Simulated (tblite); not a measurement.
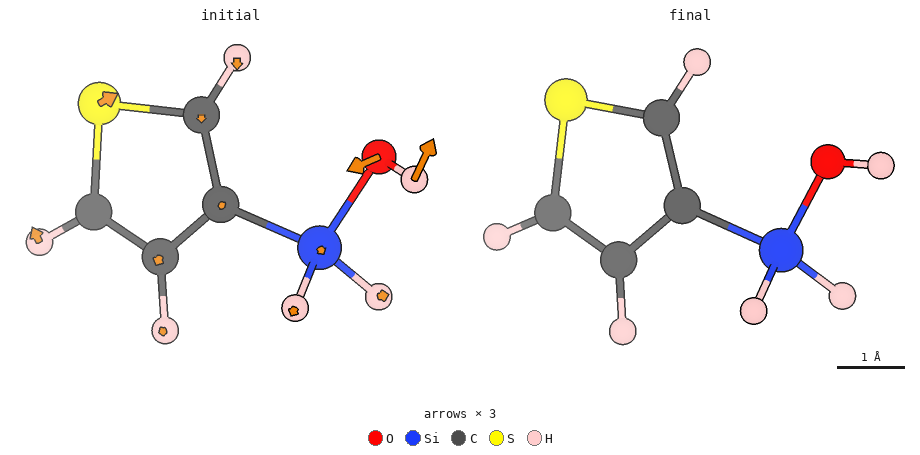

The structure of C4H6OSSi before (left) and after (right) a relaxation, at one scale. The orange arrows give the displacements, magnified 3 times.

Style: ball-and-stick. Shown at a tilt.

Computed with tblite 0.8.0, GFN2-xTB geometry optimisation, gas phase. 

Q: What changed between the two?

A: An H atom moves most after the best rigid fit: 0.27 Å. Largest moves by element: H 0.27 Å, O 0.20 Å, S 0.12 Å, C 0.06 Å, Si 0.05 Å. Some distances before and after: C–S 1.820 → 1.719 Å, O–Si 1.717 → 1.627 Å, C–S 1.639 → 1.722 Å, C–C 1.348 → 1.421 Å. Among the angles between lasting bonds that change: Si–O–H 104.5° → 121.3°, C–C–S 107.7° → 113.1°, O–Si–H 106.3° → 110.5°. Among other motions, torsion angles change about O–Si by about 25°. After 47 geometry steps the energy has fallen by 13.3 kcal/mol.

Timing: the GFN2-xTB geometry optimisation behind this (13 atoms in its input) took 0.5 s of wall time on one thread of Arm Neoverse N1, with a peak memory of 0.18 GiB. The host was shared with other jobs, which can slow a run.
